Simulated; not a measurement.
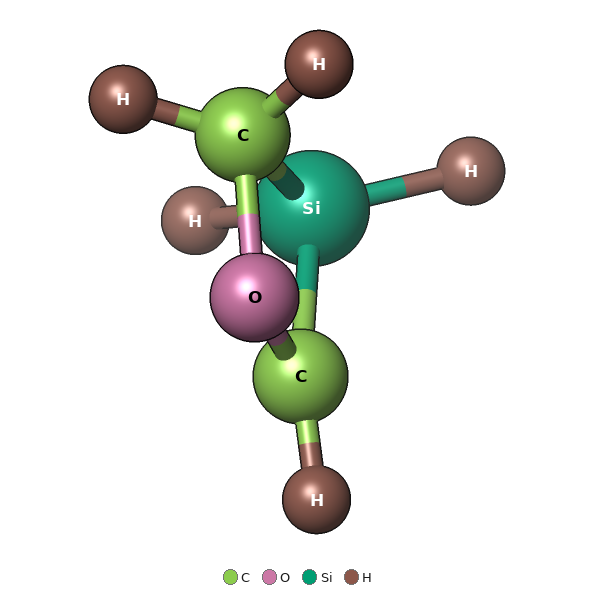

Charge +1, singlet. Computed geometry: PBE0-D4/def2-TZVP optimisation. No frequency run is at hand to confirm it as a minimum. Method: RKS PBE0-D4/def2-TZVPP.

Estimate the HOMO energy (Kohn–Sham orbital).

Answer. −14.99 eV.

Estimate the LUMO energy (Kohn–Sham orbital).

Answer. −8.60 eV.

What is the dispersion correction?

Answer. −11.2 kJ/mol.

The PBE0-D4/def2-TZVPP run behind this (9 atoms in its input) took 3.1 s of wall time on 2 threads of Arm Neoverse V2. The host was shared with other jobs. The program was a development build.
